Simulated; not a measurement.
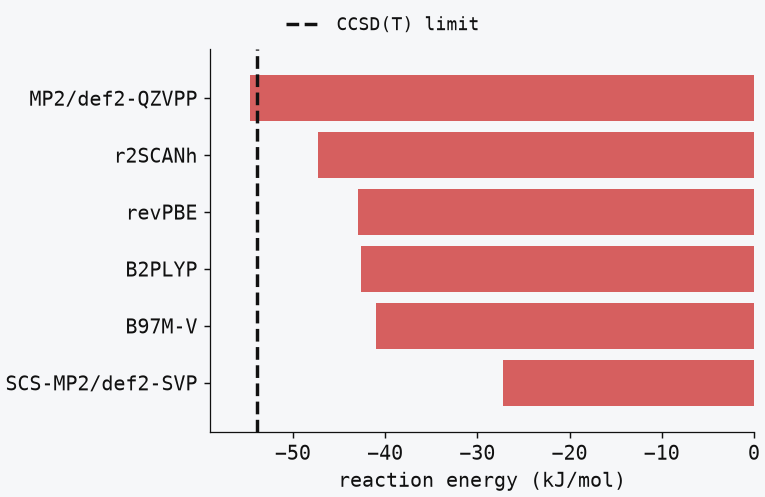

Electronic reaction energy of CH₄FGaO₂ (C[O][Ga]([OH])[F]) + HBr (Br) → CH₄BrGaO₂ (C[O][Ga]([OH])[Br]) + HF (F) (SMILES in brackets) at several levels (functionals in def2-TZVPP unless a basis is named), isolated molecules at PBE0-D4 triple-zeta geometries, minima by their frequencies, no zero-point or thermal terms. The line is frozen-core CCSD(T) at the basis limit (MP2 extrapolated from triple and quadruple zeta, plus CCSD(T) less MP2 in a smaller set). B2PLYP holds a correlation term that converges slowly with the basis, so part of the distance to the limit is basis error. No dispersion term is added to r2SCANh, revPBE and B2PLYP. The distance of MP2/def2-QZVPP and SCS-MP2/def2-SVP to the limit includes basis error. The limit lies 6.7 kJ/mol from CCSD(T)/def2-TZVPP, so the line itself is uncertain by a part of that.

### What range do the values span, the line included?

From −54.6 kJ/mol (MP2/def2-QZVPP) to −27.2 kJ/mol (SCS-MP2/def2-SVP).

### Give the values.

| level | kJ/mol | less CCSD(T) limit |
| --- | --- | --- |
| MP2/def2-QZVPP | −54.6 | −0.7 |
| r2SCANh | −47.3 | 6.6 |
| revPBE | −43.0 | 10.9 |
| B2PLYP | −42.6 | 11.2 |
| B97M-V | −41.0 | 12.9 |
| SCS-MP2/def2-SVP | −27.2 | 26.7 |
| CCSD(T) limit | −53.9 | 0.0 |

Note: no scalar relativity up to krypton; outer-core shells are correlated without core-valence functions, which makes the correlated values less sure; one conformer of each flexible molecule.
